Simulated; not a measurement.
**Y chain started as a zigzag: period, moment and channels by functional**

How many channels does the Y chain started as a zigzag carry, and how sure is the answer?

Main program and level: unnamed code; DFT PBE, plane waves, PAW; relaxation of a chain's period, in the first sound run; inputs show where later runs differ.

### Step 1. The starting structure

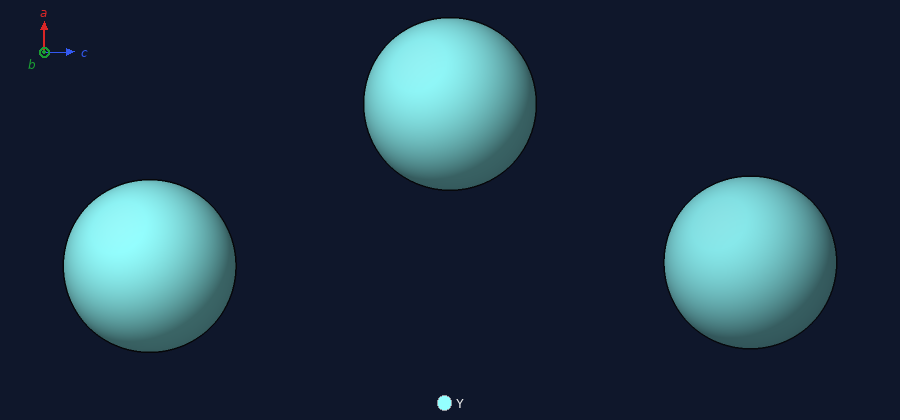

The starting structure, seen from the side, with the c axis across the page (yttrium teal). Some periodic images of atoms are drawn too.

The cell holds 2 atoms: 2 Y. Cell: a = 9.000 Å, b = 7.500 Å, c = 6.375 Å, α = 90.0°, β = 90.0°, γ = 90.0°. Vacuum lies along a and b. The structure's axis is c.

### Step 2. Relaxing the period, level PBE, cutoff 420 eV

Band widths follow the bond lengths, so the chain is relaxed first. The atoms and the third cell vector are free; the box across stays fixed as vacuum. Moments are seeded so that a magnetic state can form if it lies lower. A Fermi-Dirac smearing is set since the result may be a metal. The pressure printed is a third of the stress's trace over the whole box, vacuum included; only the stress along the axis is relaxed.

Input file input.yaml:

```yaml
crystal:
  lattice:
    - [9.0, 0.0, 0.0]
    - [0.0, 7.5, 0.0]
    - [0.0, 0.0, 6.3748816204]
  atoms:
    - { symbol: "Y", position: [0.40584487, 0.5, 0.0], spin: 1.0 }
    - { symbol: "Y", position: [0.59415513, 0.5, 0.5], spin: 1.0 }
magnetization:
  spin_polarized: true
kpoints:
  mp_grid: { grid: [1, 1, 13] }
scf:
  occupations: { method: fermi_dirac, width: 0.05 }
hamiltonian:
  xc: pbe
relax:
  cell: { fix: [a, b, alpha, beta, gamma] }
  max_steps: 60
```

Run with:

```sh
$ dft run input.yaml --threads 4 --pin off --max-ram 8192MiB --backend cpu --events-out ev --progress --plain --runs-dir out
```

Numbers of over 12 decimals in the logs are rounded to 6 here.

Output:

```text
Engine: dft, x86_64-unknown-linux-gnu
Pseudopotentials: kind: paw
Pseudopotential: Y, paw, valence charge 11, recommended cutoff 420 eV (normal), Y.paw
Functional definition: PBE
  parameter kappa = 0.804
  parameter beta = 0.066725
  exchange = pbe_x(kappa = kappa, mu = beta*pi^2/3)
  correlation = pbe_c(beta = beta)
Crystal: 2 atoms, lattice volume = 430.305 Å³
Basis set: ecut = 420 eV, 8439 PW (Γ), exchange–correlation on 128×108×90 points (8 copies of the dense FFT grid, shifted against one another)
Bands: 16, of which v1, the nominal top of the filled ones, is band 11 counted from 1 (10 counted from 0)
Symmetry: 8 space group operations
Space group: Pmma (ITA 51), of the structure as read, at distance tolerance 7.5e-5 Å
Magnetic group: BNS 51.289 (UNI 387), of the structure as read, at distance tolerance 7.5e-5 Å
k-points: 7 of 13
Non-local potential: Y, projectors of the file, l = 0: 3, l = 1: 2, l = 2: 2, l = 3: 1
PAW form: soft (Blöchl's): semilocal exchange-correlation on the pseudo side does not see the compensation charge
PAW one-centre angular grid: Y, 590 points (default); XC on 64 Gauss nodes
Initial density: superposition of atomic densities (neutral atoms: chi_scale 0, normalization atom)
Starting moments: Σ|m| = 2 μB on 2 of 2 sites
Initial wavefunctions: pseudopotential atomic-orbital guess
Functional: x = pbe(κ = 0.804, μ = 0.219515), c = pbe(β = 0.066725)
SCF iter   1: F=—  HF=-7691.569004 eV  |F-HF|=—  |Δ(HF+E_count)|=         —  Δρ=9.21e-3 (↑9.21e-3 ↓4.84e-3)  dr2=2.59e0  dr2_m=4.15e-2  M=2.606 μB ∫|m|=2.606 μB  β_m=0.30  ethr=3.10e-3  ⟨swp⟩=6.4  Hψ=1081  notcnv=0
Mixer restart at iter 1: flushing history
preconditioner: auto → LDOS  [metal: Δε(μ)=0.055 eV  Ē_g=1.506 eV  σ=0.050 eV  W_gap=0.26  n_scr=32 (ndim 8)  ℏωp=4.4 eV  f_vac=0.477  D(μ)=7.54/eV (n_scr^D=38)]
spin=Collinear: LDOS preconditioning applied to the charge; magnetization (m = ρ↑ − ρ↓) channel mixes plain (no charge-response kernel on spin).
SCF iter   2: F=—  HF=-7691.372472 eV  |F-HF|=—  |Δ(HF+E_count)|=   1.97e-1  Δρ=6.76e-3 (↑6.76e-3 ↓3.18e-3)  dr2=1.34e0  dr2_m=2.61e-2  M=2.763 μB ∫|m|=2.763 μB  β_m=0.65  ethr=3.10e-3  ⟨swp⟩=1.5  Hψ=361  notcnv=0
SCF iter   3: F=—  HF=-7691.259066 eV  |F-HF|=—  |Δ(HF+E_count)|=   1.13e-1  Δρ=1.18e-3 (↑1.18e-3 ↓9.88e-4)  dr2=1.38e-2  dr2_m=1.14e-3  M=3.071 μB ∫|m|=3.076 μB  β_m=0.76  ethr=3.10e-3  ⟨swp⟩=3.0  Hψ=402  notcnv=0
SCF iter   4: F=—  HF=-7691.279684 eV  |F-HF|=—  |Δ(HF+E_count)|=         —  Δρ=5.65e-4 (↑5.65e-4 ↓2.82e-4)  dr2=4.49e-3  dr2_m=3.56e-4  M=3.104 μB ∫|m|=3.118 μB  β_m=0.76  ethr=6.28e-5  ⟨swp⟩=3.1  Hψ=466  notcnv=0
Mixer restart at iter 4: flushing history
SCF iter   5: F=—  HF=-7691.281834 eV  |F-HF|=—  |Δ(HF+E_count)|=   2.15e-3  Δρ=2.98e-4 (↑2.98e-4 ↓1.74e-4)  dr2=1.30e-3  dr2_m=1.23e-4  M=3.114 μB ∫|m|=3.135 μB  β_m=0.88  ethr=2.04e-5  ⟨swp⟩=2.0  Hψ=295  notcnv=0
SCF iter   6: F=—  HF=-7691.283167 eV  |F-HF|=—  |Δ(HF+E_count)|=   1.33e-3  Δρ=9.92e-5 (↑9.92e-5 ↓9.04e-5)  dr2=1.07e-4  dr2_m=9.79e-6  M=3.121 μB ∫|m|=3.150 μB  β_m=0.78  ethr=5.89e-6  ⟨swp⟩=2.0  Hψ=377  notcnv=0
SCF iter   7: F=—  HF=-7691.283223 eV  |F-HF|=—  |Δ(HF+E_count)|=   5.52e-5  Δρ=4.47e-5 (↑4.47e-5 ↓3.20e-5)  dr2=5.97e-6  dr2_m=4.72e-6  M=3.122 μB ∫|m|=3.153 μB  β_m=0.88  ethr=4.87e-7  ⟨swp⟩=2.0  Hψ=369  notcnv=0
SCF iter   8: F=—  HF=-7691.283267 eV  |F-HF|=—  |Δ(HF+E_count)|=   4.44e-5  Δρ=2.62e-5 (↑2.62e-5 ↓1.84e-5)  dr2=1.27e-6  dr2_m=1.71e-6  M=3.122 μB ∫|m|=3.155 μB  β_m=0.94  ethr=2.71e-8  ⟨swp⟩=3.3  Hψ=544  notcnv=0
SCF iter   9: F=—  HF=-7691.283285 eV  |F-HF|=—  |Δ(HF+E_count)|=   1.80e-5  Δρ=1.23e-5 (↑1.23e-5 ↓7.93e-6)  dr2=3.64e-7  dr2_m=3.41e-7  M=3.122 μB ∫|m|=3.156 μB  β_m=0.97  ethr=5.77e-9  ⟨swp⟩=3.0  Hψ=448  notcnv=0
SCF iter  10: F=—  HF=-7691.283289 eV  |F-HF|=—  |Δ(HF+E_count)|=   4.07e-6  Δρ=3.41e-6 (↑3.41e-6 ↓2.23e-6)  dr2=5.11e-8  dr2_m=2.56e-8  M=3.122 μB ∫|m|=3.157 μB  β_m=0.98  ethr=1.66e-9  ⟨swp⟩=3.0  Hψ=447  notcnv=0
SCF iter  11: F=—  HF=-7691.283289 eV  |F-HF|=—  |Δ(HF+E_count)|=   3.79e-7  Δρ=6.86e-7 (↑6.86e-7 ↓6.29e-7)  dr2=5.44e-9  dr2_m=9.55e-10  M=3.122 μB ∫|m|=3.157 μB  β_m=0.99  ethr=2.32e-10  ⟨swp⟩=3.1  Hψ=453  notcnv=0
SCF iter  12: F=-7691.283289 eV  HF=-7691.283289 eV  |F-HF|=5.04e-8  |Δ(HF+E_count)|=   1.94e-8  Δρ=2.95e-7 (↑2.95e-7 ↓1.73e-7)  dr2=4.02e-10  dr2_m=1.39e-10  M=3.122 μB ∫|m|=3.157 μB  ethr=2.47e-11  ⟨swp⟩=1.9  Hψ=777  notcnv=0
SCF 1 converged in 12 iterations: F = -7691.283289 eV  dr2 = 4.02e-10
  greatest PAW one-centre occupation: 0.994 electrons in one spin orbital (limit 2), on the Y atom at site 1 (counted from 0), in its partial waves of l = 0
relax step   1: F+E_penalty+E_count = -7691.28328928 eV  Δ(F+E_penalty+E_count) = +0.000e0 eV  max|allowed force component| = 5.559e-1 eV/Å  Δτ_max = 0.0000 Å  P = -0.773 GPa  Ω = 430.305 Å³  fix = [a, b, alpha, beta, gamma]  reactions: a -0.532, b -0.369 GPa  (12 SCF iters, dr2 threshold 1.00e-7 eV, accepted)
Crystal: 2 atoms, lattice volume = 421.765 Å³
Basis set: ecut = 420 eV, 8251 PW (Γ), exchange–correlation on 128×108×90 points (8 copies of the dense FFT grid, shifted against one another)
Initial density: handed on by an earlier stage of this run
Starting moments: Σ|m| = 2 μB on 2 of 2 sites; this step starts from the density that it was given
Initial wavefunctions: those handed on with the density
iter 1 solved again at ethr=5.15e-5 eV; its pass at ethr=3.10e-3 eV (dr2=1.13e-2 eV) is discarded
SCF iter   1: F=—  HF=-7691.428377 eV  |F-HF|=—  |Δ(HF+E_count)|=         —  Δρ=1.92e-3 (↑1.92e-3 ↓1.44e-3)  dr2=1.27e-2  dr2_m=8.36e-3  M=3.211 μB ∫|m|=3.222 μB  β_m=0.30  ethr=5.15e-5  ⟨swp⟩=1.1  Hψ=1508  notcnv=0
preconditioner: auto → LDOS  [metal: Δε(μ)=0.091 eV  Ē_g=1.550 eV  σ=0.050 eV  W_gap=0.39  n_scr=32 (ndim 8)  ℏωp=4.4 eV  f_vac=0.500  D(μ)=4.97/eV (n_scr^D=20)]
spin=Collinear: LDOS preconditioning applied to the charge; magnetization (m = ρ↑ − ρ↓) channel mixes plain (no charge-response kernel on spin).
SCF iter   2: F=—  HF=-7691.435403 eV  |F-HF|=—  |Δ(HF+E_count)|=   7.03e-3  Δρ=1.41e-3 (↑1.41e-3 ↓1.03e-3)  dr2=5.78e-3  dr2_m=4.65e-3  M=3.236 μB ∫|m|=3.245 μB  β_m=0.63  ethr=5.15e-5  ⟨swp⟩=1.9  Hψ=307  notcnv=0
SCF iter   3: F=—  HF=-7691.443403 eV  |F-HF|=—  |Δ(HF+E_count)|=   8.00e-3  Δρ=2.27e-4 (↑2.27e-4 ↓2.02e-4)  dr2=3.21e-4  dr2_m=1.29e-4  M=3.300 μB ∫|m|=3.304 μB  β_m=0.78  ethr=2.63e-5  ⟨swp⟩=2.4  Hψ=414  notcnv=0
[...]
SCF iter  10: F=—  HF=-7691.628703 eV  |F-HF|=—  |Δ(HF+E_count)|=   8.97e-7  Δρ=6.23e-6 (↑6.23e-6 ↓3.09e-6)  dr2=2.54e-7  dr2_m=3.97e-8  M=3.602 μB ∫|m|=3.602 μB  β_m=0.98  ethr=9.27e-11  ⟨swp⟩=3.1  Hψ=667  notcnv=0
iter 11 did not close the SCF: its close was put off for a magnetic moment that had not settled (scf_convergence_deferred on its scf_iter line)
SCF iter  11: F=-7691.628703 eV  HF=-7691.628703 eV  |F-HF|=1.03e-8  |Δ(HF+E_count)|=   1.57e-7  Δρ=2.94e-6 (↑2.94e-6 ↓1.46e-6)  dr2=5.23e-8  dr2_m=7.26e-9  M=3.602 μB ∫|m|=3.602 μB  β_m=0.99  ethr=9.27e-11  ⟨swp⟩=2.0  Hψ=806  notcnv=0
SCF iter  12: F=-7691.628703 eV  HF=-7691.628703 eV  |F-HF|=6.56e-9  |Δ(HF+E_count)|=   4.56e-8  Δρ=9.11e-7 (↑9.11e-7 ↓7.07e-7)  dr2=1.17e-8  dr2_m=3.15e-10  M=3.602 μB ∫|m|=3.602 μB  ethr=9.27e-11  ⟨swp⟩=2.0  Hψ=720  notcnv=0
SCF 3 converged in 12 iterations: F = -7691.628703 eV  dr2 = 1.17e-8
relax step   3: F+E_penalty+E_count = -7691.62870303 eV  Δ(F+E_penalty+E_count) = -1.847e-1 eV  max|allowed force component| = 5.184e-2 eV/Å  Δτ_max = 0.1950 Å  P = -0.357 GPa  Ω = 407.255 Å³  energy of the carried Pulay correction = +6.091e-5 eV  fix = [a, b, alpha, beta, gamma]  reactions: a -0.110, b -0.381 GPa  (12 SCF iters, dr2 threshold 2.00e-7 eV, accepted)
[...]
relax step   4: F+E_penalty+E_count = -7691.67124732 eV  Δ(F+E_penalty+E_count) = -4.254e-2 eV  max|allowed force component| = 1.274e-1 eV/Å  Δτ_max = 0.0286 Å  P = -0.216 GPa  Ω = 392.165 Å³  energy of the carried Pulay correction = +1.026e-4 eV  fix = [a, b, alpha, beta, gamma]  reactions: a -0.086, b -0.379 GPa  (8 SCF iters, dr2 threshold 2.00e-7 eV, accepted)
[...]
relax step   5: F+E_penalty+E_count = -7691.67998555 eV  Δ(F+E_penalty+E_count) = -8.738e-3 eV  max|allowed force component| = 1.458e-1 eV/Å  Δτ_max = 0.1026 Å  P = -0.273 GPa  Ω = 381.373 Å³  energy of the carried Pulay correction = +1.334e-4 eV  fix = [a, b, alpha, beta, gamma]  reactions: a -0.267, b -0.374 GPa  (9 SCF iters, dr2 threshold 2.00e-7 eV, accepted)
[...]
relax step   6: F+E_penalty+E_count = -7691.68580263 eV  Δ(F+E_penalty+E_count) = -5.817e-3 eV  max|allowed force component| = 9.526e-3 eV/Å  Δτ_max = 0.0328 Å  P = -0.186 GPa  Ω = 380.424 Å³  energy of the carried Pulay correction = +1.362e-4 eV  fix = [a, b, alpha, beta, gamma]  reactions: a -0.179, b -0.383 GPa  (7 SCF iters, dr2 threshold 2.00e-7 eV, accepted)
Basis set: ecut = 420 eV, 7473 PW (Γ), exchange–correlation on 128×108×80 points (8 copies of the dense FFT grid, shifted against one another)
Initial wavefunctions: pseudopotential atomic-orbital guess (no wavefunctions were taken with the density)
iter 1 solved again at ethr=2.13e-7 eV; its pass at ethr=3.10e-3 eV (dr2=4.68e-5 eV) is discarded
SCF iter   1: F=—  HF=-7691.685760 eV  |F-HF|=—  |Δ(HF+E_count)|=         —  Δρ=7.14e-6 (↑6.88e-6 ↓7.14e-6)  dr2=9.98e-8  dr2_m=3.22e-8  M=3.705 μB ∫|m|=3.705 μB  β_m=0.65  ethr=2.13e-7  ⟨swp⟩=3.9  Hψ=1833  notcnv=0
preconditioner: auto → Resta (q_TF=auto, 1.697 Å⁻¹)  ε∞=8.4  [insulator: Δε(μ)=0.164 eV  Ē_g=1.715 eV  σ=0.050 eV  W_gap=0.60  n_scr=34 (ndim 8)  ℏωp=4.7 eV  f_vac=0.508  D(μ)=2.08/eV (n_scr^D=4)  ε∞_Penn≈8.4]
spin=Collinear: Resta preconditioning applied to the charge; magnetization (m = ρ↑ − ρ↓) channel mixes plain (no charge-response kernel on spin).
SCF iter   2: F=—  HF=-7691.685692 eV  |F-HF|=—  |Δ(HF+E_count)|=   6.77e-5  Δρ=2.61e-6 (↑2.58e-6 ↓2.61e-6)  dr2=3.32e-8  dr2_m=4.64e-9  M=3.705 μB ∫|m|=3.705 μB  β_m=0.65  ethr=4.53e-10  ⟨swp⟩=2.8  Hψ=404  notcnv=0
SCF iter   3: F=—  HF=-7691.685693 eV  |F-HF|=—  |Δ(HF+E_count)|=   1.80e-7  Δρ=3.92e-7 (↑3.92e-7 ↓3.39e-7)  dr2=1.07e-8  dr2_m=5.05e-11  M=3.705 μB ∫|m|=3.705 μB  β_m=0.82  ethr=1.51e-10  ⟨swp⟩=2.4  Hψ=304  notcnv=0
SCF iter   4: F=—  HF=-7691.685693 eV  |F-HF|=—  |Δ(HF+E_count)|=   5.64e-8  Δρ=1.82e-7 (↑1.82e-7 ↓1.74e-7)  dr2=2.21e-9  dr2_m=1.23e-11  M=3.705 μB ∫|m|=3.705 μB  β_m=0.91  ethr=4.84e-11  ⟨swp⟩=2.9  Hψ=295  notcnv=0
SCF iter   5: F=—  HF=-7691.685693 eV  |F-HF|=—  |Δ(HF+E_count)|=   1.14e-8  Δρ=6.17e-8 (↑6.17e-8 ↓4.88e-8)  dr2=1.90e-10  dr2_m=2.76e-12  M=3.705 μB ∫|m|=3.705 μB  β_m=0.96  ethr=1.00e-11  ⟨swp⟩=2.9  Hψ=299  notcnv=0
SCF iter   6: F=—  HF=-7691.685693 eV  |F-HF|=—  |Δ(HF+E_count)|=  7.29e-10  Δρ=2.67e-8 (↑2.67e-8 ↓2.67e-8)  dr2=5.03e-11  dr2_m=3.94e-13  M=3.705 μB ∫|m|=3.705 μB  β_m=0.98  ethr=1.00e-12  ⟨swp⟩=2.7  Hψ=292  notcnv=0
SCF iter   7: F=-7691.685693 eV  HF=-7691.685693 eV  |F-HF|=1.09e-11  |Δ(HF+E_count)|=  5.18e-11  Δρ=1.25e-8 (↑1.25e-8 ↓1.13e-8)  dr2=5.91e-12  dr2_m=4.87e-14  M=3.705 μB ∫|m|=3.705 μB  ethr=1.00e-12  ⟨swp⟩=4.7  Hψ=921  notcnv=0
SCF 7 converged in 7 iterations: F = -7691.685693 eV  dr2 = 5.91e-12
relax step   7: F+E_penalty+E_count = -7691.68569270 eV  Δ(F+E_penalty+E_count) = +1.099e-4 eV  max|allowed force component| = 9.432e-3 eV/Å  Δτ_max = 0.0000 Å  P = -0.186 GPa  Ω = 380.424 Å³  fix = [a, b, alpha, beta, gamma]  reactions: a -0.179, b -0.383 GPa  stress off target by 4.32e-3 GPa on what of the cell is left free  SCF on the basis re-selected at this cell (its energy is not comparable with the rows above)  (7 SCF iters)
basis re-selected at this cell: Δ(F+E_penalty+E_count) = +1.099e-4 eV, ΔP = -0.000 GPa vs the last step (what re-selecting the basis moved, of the pressure what is left beyond the Pulay correction that the steps carried, after the strain that the cell walked since its last selection, with what the two solves' SCF thresholds leave and, on support functions, any second-order correction that the steps lacked; it is no measure of the basis error at this ecutwfc). The dense FFT grid was sized anew with the basis: this SCF ran on 64×54×40 points, the steps before it on 64×54×45, so part of this shift can come from that change (see relax.cell in the input reference). [rest of the remark cut]
SCF converged after 7 iterations
Magnetization: 3.7048 μB (12.8524 up, 9.1476 down)
Absolute magnetization: 3.7049 μB (∫|ρ↑−ρ↓|, with the PAW one-centre terms)
Spin contamination: 0.0216 ħ² per cell (⟨S²⟩ above its minimum at these occupations)
Per-site moments (μB) at R_I (Å): [(0.871776, 1.284157), (0.871776, 1.284157)]
Free energy (F): -7691.685693 eV
Harris-Foulkes:  -7691.685693 eV  (|F-HF|=1.09e-11)
Internal energy: -7691.666119 eV  (E = F + TS)
E sigma→0 (E₀):  -7691.675906 eV
Entropy (-TS):   -0.019574 eV (-9.787 meV/atom)
Fermi energy:    -0.568070 eV
--- Per-component energies (eV) ---
  E_band       = -477.413484
  E_kinetic    = 607.536479
  E_local      = -3064.615895  (includes V_loc(G=0)·N_el)
  E_nonlocal   = 102.280426
  E_hartree    = 1187.969232
  E_xc         = -341.672584
  E_vxc        = -391.524405  (∫ρ·V_xc dr)
  E_paw        = -5651.124723  (= ΣΔE_a)
  E_vpaw       = -107.028589  (= ΣTr[D̂ρ^β])
  E_aug_tail   = 0.000006  (compensation charges beyond the density's cutoff)
  E_ewald      = -532.039060
  E_smearing   = -0.019574  (= −TS)
  E_closure    = -0.000000  (closes the sum)
  Σ components = -7691.685693   (vs F -7691.685693, Δ=0.00e0)
--- Forces (eV/Å), atoms counted from 1 ---
  atom   1  Y      0.00943195    -0.00000000    -0.00000000
  atom   2  Y     -0.00943195     0.00000000     0.00000000
  max |Σ_I F_I| component: 3.79e-29 eV/Å
--- Stress (GPa, compression-positive) ---
       -0.178805      -0.000000      -0.000000
       -0.000000      -0.383382       0.000000
       -0.000000       0.000000       0.004324
  P = ⅓ Tr σ = -0.1860 GPa (-1.860 kbar)
--- Relaxed structure (6 steps of the walk, 6 accepted, 1 SCFs on fresh bases) ---
  F+E_penalty+E_count = -7691.68569270 eV   max|allowed force component| = 9.432e-3 eV/Å   (the final SCF, on the basis selected at the relaxed cell)
  cell:  # Å, volume = 380.4238 Å³
    - [9.0, 0, 0]
    - [0, 7.5, 0]
    - [0, 0, 5.635908]
  atoms:
    - { symbol: Y, position: [0.426495, 0.5, 0] }
    - { symbol: Y, position: [0.573505, 0.5, 0.500000] }
```

The job ended after 64 s (4 threads of AMD EPYC 7R43, shared host; peak memory 0.71 GiB; 1.9 min of CPU time).

Step by step:

```tsv
step	energy less that of the first step (eV)	largest force component (eV/Å)	pressure (GPa)	volume (Å³)
1	0.0000	0.5559	-0.77	430.30
2	-0.1607	0.4605	-0.67	421.76
3	-0.3454	0.0518	-0.36	407.25
4	-0.3880	0.1274	-0.22	392.16
5	-0.3967	0.1458	-0.27	381.37
6	-0.4025	0.0095	-0.19	380.42
7*	-0.4024	0.0094	-0.19	380.42
```

Relaxation steps marked * repeat the geometry before them on a plane-wave basis chosen anew for their cell, so energy and pressure can jump there.

The run keeps the 8 symmetry operations that it works with, so distortions that break them were not tested.

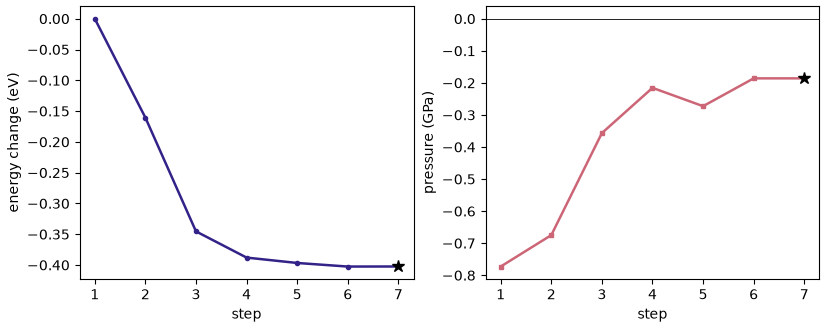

Energy and pressure along the relaxation. Stars mark steps on a basis chosen anew.

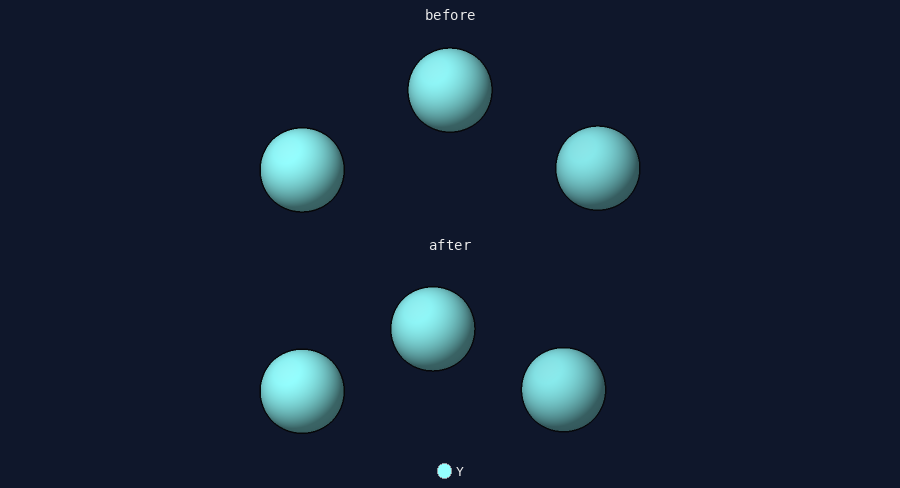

The structure before and after the relaxation, drawn at the same scale.

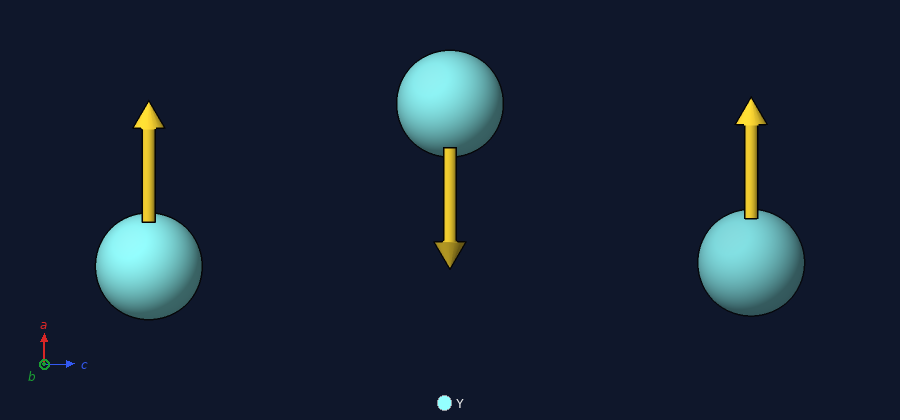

Displacements in the relaxation, exaggerated, measured against the changing cell; the longest in the cell stands for 0.19 Å. Some periodic images of atoms are drawn too.

```tsv
cell as run	before	after	change
c (Å)	6.375	5.636	-11.6 %
```

The atoms that moved most (Å, along periodic axes as changes of fractional coordinates times the final cell, across vacuum about the mean position):

```tsv
atom	dx	dy	dz	length
Y1	0.186	0.000	0.000	0.186
Y2	-0.186	0.000	0.000	0.186
```

Final coordinates:

```
Y
1.0
     9.00000    0.00000    0.00000
     0.00000    7.50000    0.00000
     0.00000    0.00000    5.63591
Y
2
Direct
  0.42649 0.50000 0.00000
  0.57351 0.50000 0.50000
```

This step gave:

```
energy at zero smearing    : -7691.6759 eV
total moment               : 3.705 μB
absolute moment            : 3.705 μB
cell length along the wire : 5.636 Å
```

Site moment by atom:

```tsv
atom	site moment (μB)
Y1	0.872
Y2	0.872
```

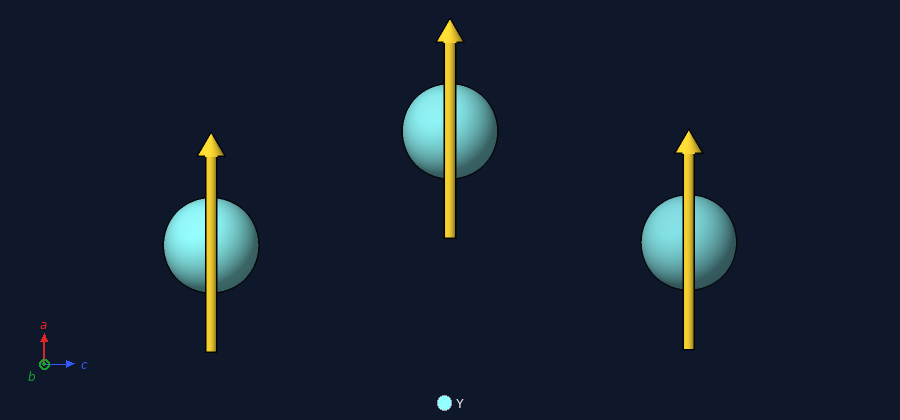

Site moment as arrows, the longest 0.872 μB. Up and down stand for the sign. Arrows give size and sign along the axis of quantisation, drawn up and down the page. Some periodic images of atoms are drawn too.

The cell's length comes to 5.636 Å with an absolute moment of 3.70 μB a cell.

(Continued in part 2 of 4.)

[Logs are printed without paths, hosts, clocks, repeated set-up lines and the standing remarks that a program may print on its own settings, such as how far it seeks lower states.]

[Hosts, paths, dates, database ids (printed as entryN), source tags and the programs' standing remarks are cut or masked in the printed files.]
